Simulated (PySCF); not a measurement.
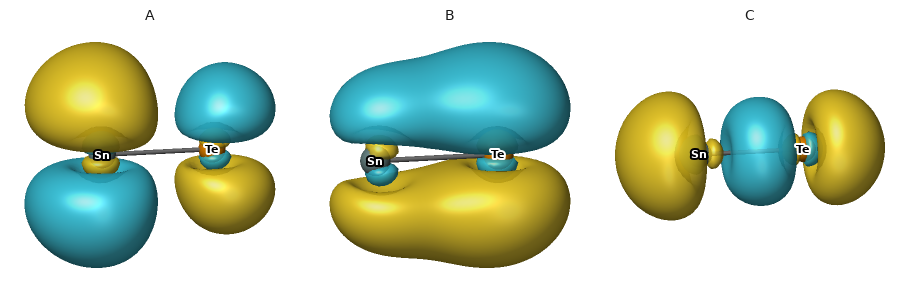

Figure. SnTe. Three frontier orbitals, each drawn at the value that holds 80 % of its norm (yellow and cyan are the two phases), in no order; of a degenerate pair one member is drawn.

Core potentials replace the inner electrons of Sn and Te.

Theory: PBE0/def2-SVP, non-relativistic Hamiltonian with scalar-relativistic core potentials where named, at a bond length of 2.539 Å (PySCF 2.14.0).

### Name the orbitals and rank them from lowest to highest energy.

Orbital C: σ, occupied, −6.98 eV; shared between the atoms (Sn 50 %, Te 50 %).
Orbital B: π, occupied, −6.62 eV; mainly on Te (75 %).
Orbital A: π, empty, −2.64 eV; mainly on Sn (75 %).
